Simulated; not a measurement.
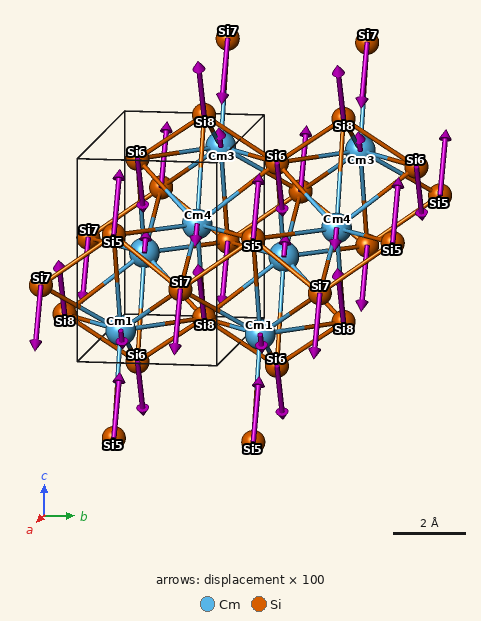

This is a relaxation of crystalline CmSi (built on the FeB type). The starting structure is drawn; purple arrows show the displacements (the part carried along by the change of the cell is left out), 100 times their true length.

A ball-and-stick model of the cell of the calculation, repeated 1 × 2 × 1 with one cell outlined, seen from a free direction.

Theory: DFT PBE, scalar-relativistic, plane waves, PAW. Set-up: plane-wave cutoff 420 eV; k-point mesh 4 × 6 × 4; occupations gaussian; smearing width 0.05 eV; collinear spin; cell relaxed at fixed volume; force threshold 0.01 eV/Å; at most 40 steps.

Which element moves most?

Silicon: up to 0.020 Å, against 0.007 Å for curium.

Describe the change and its energy.

The energy falls by 1.0 meV per atom in 3 accepted moves (4 points after the start). The largest force component goes from 0.13 to 0.0033 eV/Å. Pressure: −0.81 GPa at the start and −0.90 GPa at the end. The SCF was repeated once at an unchanged geometry on a basis and grid sized afresh for the cell, which shifted the energy by less than 0.05 meV per atom at most. The largest moves relative to the cell, 0.020 Å, are those of Si atoms. Largest moves by element: Si 0.020 Å, Cm 0.007 Å. The drawn cell changes at constant volume: a 7.977 → 8.018 Å (+0.5 %), b 3.959 → 3.934 Å (−0.6 %), c 5.767 → 5.774 Å (+0.1 %). Among the contacts that change: Cm–Si 3.127 → 3.152 Å, Cm–Si 3.140 → 3.165 Å, Cm–Si 3.091 → 3.073 Å, Si–Si 2.478 → 2.494 Å. The space group stays Pnma (No. 62). The run may lie on a higher electronic state than the lowest, so the end point isn't shown to be the ground-state structure. The run took about 5 core-minutes on a shared host.
